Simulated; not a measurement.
# Transmission over the surface Brillouin zone: Σ11(113) grain boundary in fcc Cu with Mg (substitutional)

Electrons pass Σ11(113) grain boundary in fcc Cu with Mg (substitutional) along the stacking direction (PBE). Each point is one wave vector in the plane, which is kept on the way through; one spin is counted, at the Fermi level. The mesh has 16 × 16 points. The cell repeats in the plane, so there is one such atom to every 22 Å².

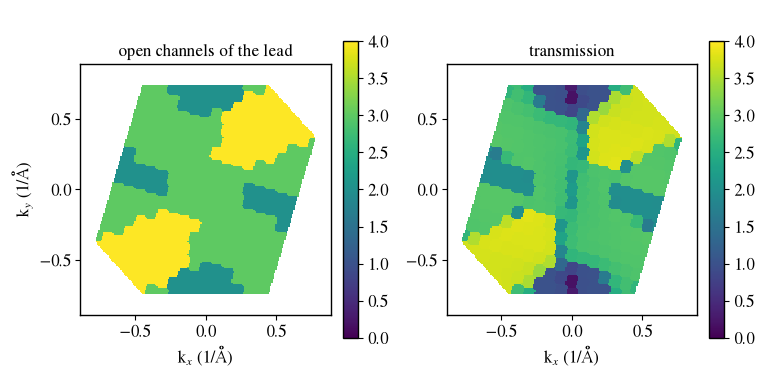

Averaged over the zone the lead offers 3.10 channels a cell and 2.8 pass, 89 %.

Unless a measurement is named, the values are calculated.

Run time: 87 min on 4 threads of Arm Neoverse V1, shared host (SCF and transmission, PBE, MgCu79, 80 atoms, k-mesh 6×6×1, cutoff 420 eV).
